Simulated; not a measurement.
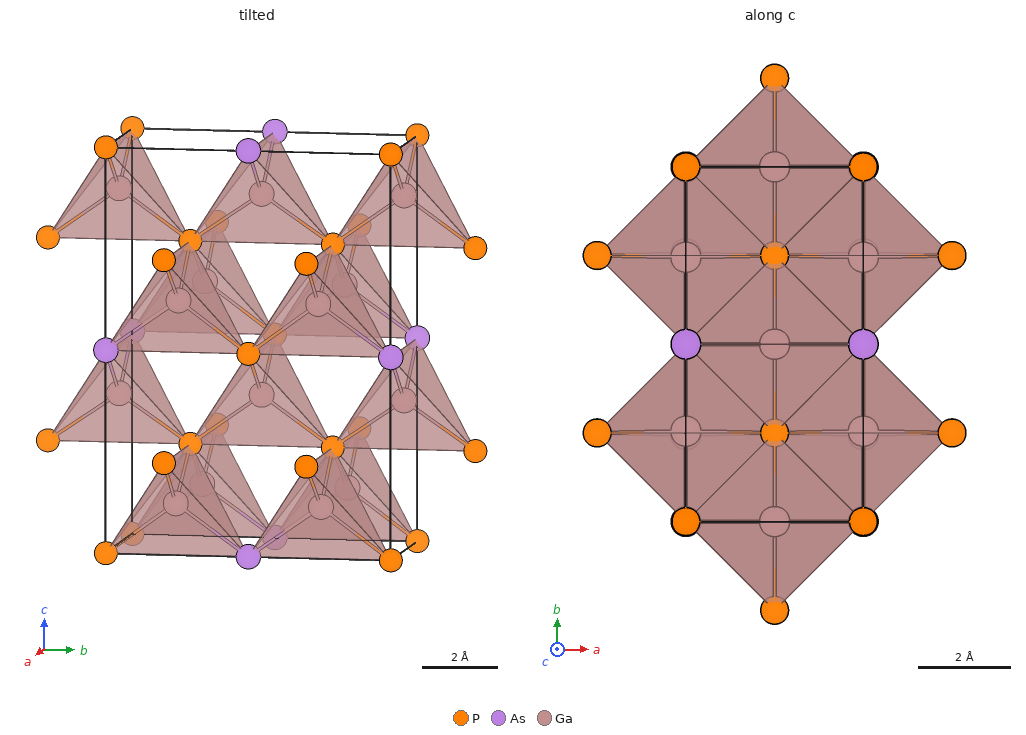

The crystal in a polyhedral representation, seen slightly off an axis and along the c axis. The conventional unit cell is drawn as a box. A few atoms beyond the faces are included.

Ga₄AsP₃, space group Amm2 (No. 38), a = 3.894 Å, b = 7.785 Å, c = 11.003 Å, α = 90.00°, β = 90.00°, γ = 90.00°. The structure comes from a structure type filled with these elements by a generator (whether the compound takes this form wasn't checked). Earlier steps of the study, as a rule a relaxation of our own, may have changed the cell and positions, so they can lie some per cent off the listed ones. It went into a calculation with the program.

This one geometry was computed with an electronic-structure code (DFT, plane waves, PAW) at five levels of theory: PBE0, HSE06, PBE with spin-orbit coupling, r2SCAN and PBE. It was relaxed beforehand with r2SCAN.

Q: Which level gives the highest pressure at this volume, and what does that say about its equilibrium volume?

A: Highest: PBE with spin-orbit coupling (2.5 GPa) and PBE (2.6 GPa), which points to the largest equilibrium volume. Lowest, with the smallest volume: PBE0 (0.4 GPa) and r2SCAN (0.0 GPa). Levels within 0.5 GPa of each other can't be told apart.

Q: How does the band gap change with the level of theory?

A: PBE with spin-orbit coupling: a gap of 1.27 eV, direct; PBE: a gap of 1.32 eV, direct; r2SCAN: a gap of 1.67 eV, indirect; HSE06: a gap of 2.04 eV, indirect; PBE0: a gap of 2.71 eV, indirect.

Q: Collect the results in a table.

A:
| level | cutoff (eV) | k-mesh of the run's cell | gap (eV) | pressure (GPa) |
| --- | --- | --- | --- | --- |
| PBE0 | 420 | 4×2×2 | 2.71 | 0.4 |
| HSE06 | 420 | 4×2×2 | 2.04 | 0.7 |
| PBE with spin-orbit coupling | 420 | 6×4×4 | 1.27 | 2.5 |
| r2SCAN | 500 | 6×4×4 | 1.67 | 0.0 |
| PBE | 420 | 6×4×4 | 1.32 | 2.6 |

Gaps are taken on the k-mesh, the band path or extra points of each run.

Cost: 5 timed runs behind this (inputs of 8 atoms) took 9.1 to 57 s of wall time each (median 47 s), on 4 threads of Intel Xeon Platinum 8488C (Sapphire Rapids). Of these: r2SCAN single point, 9.1 s; PBE band structure, 10 s; PBE0 single point, 57 s; HSE06 single point, 57 s. Launch command: `dft run input.yaml --threads 4 --pin off --max-ram 6451MiB --backend cpu --events-out ev --progress --plain --runs-dir out`. Each time covers all that its run computed. The hosts were shared, and the program was a development build.
